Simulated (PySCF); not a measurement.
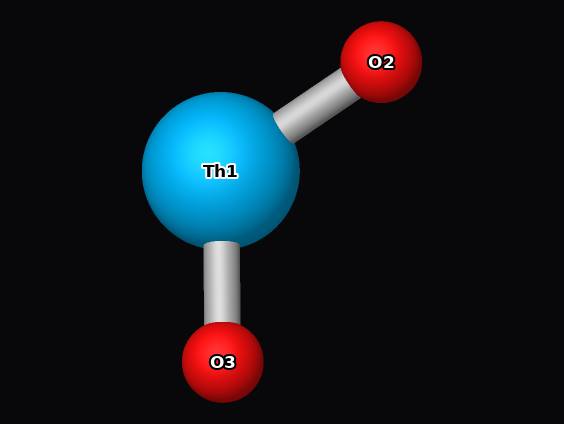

The thickness of each stick grows with its Mayer bond order. The species is neutral and a spin singlet. The computed structure is the end point of a PBE0/RSC97/def2-TZVP with core potentials optimisation. Computed with PBE0/RSC97/def2-TZVP, core potentials on Th (PySCF 2.14.0).

List the Mayer bond orders of Th1–O2 (one bond of each equivalent set).

```json
{"bond": "Th1–O2", "Mayer order": "2.00", "length (Å)": "1.885"}
```

The search tried a few shapes and spins; others may lie lower.

Cost: the PySCF run behind this (3 atoms in its input) took 50 s on 4 threads of Arm Neoverse V2. The host was shared, so the time is rough.
